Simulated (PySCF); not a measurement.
```xyz
15
charge 0, multiplicity 1
Si   -2.3046    0.5870    0.2269
C    -1.0926   -0.8674    0.1493
C     0.3061   -0.4175   -0.1156
C     1.1981    0.2286    0.8085
C     2.3423    0.4870    0.1163
O     2.2298    0.0602   -1.1547
C     1.0013   -0.4831   -1.2909
H    -2.3231    1.3053   -1.0830
H    -3.6861    0.0982    0.5325
H    -1.8886    1.5435    1.2976
H    -1.4352   -1.5607   -0.6353
H    -1.1518   -1.4185    1.1026
H     1.0031    0.4633    1.8531
H     3.2873    0.9504    0.3878
H     0.7544   -0.8791   -2.2728
```

What structure does this define?

Formula C5H8OSi. Its SMILES string is `[SiH3]Cc1ccoc1`. Independent rings (smallest set): 1 of 5 members, 1 of them aromatic. Among its groups: Si–H bond. This geometry has C1 symmetry. Coordination: 1 Si tetrahedral; 1 C tetrahedral; 4 C trigonal planar; 1 O bent.

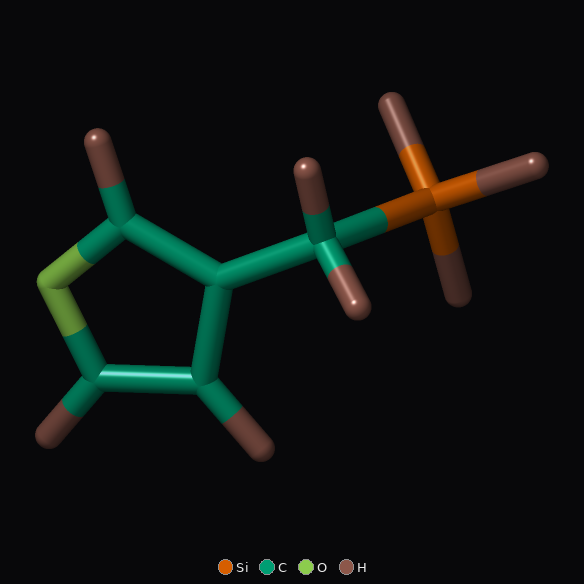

Figure made from data computed with PySCF.

The B3LYP/pcJ-1 indirect spin-spin coupling run behind this (15 atoms in its input) took 66 s of wall time on one thread (processor not recorded).
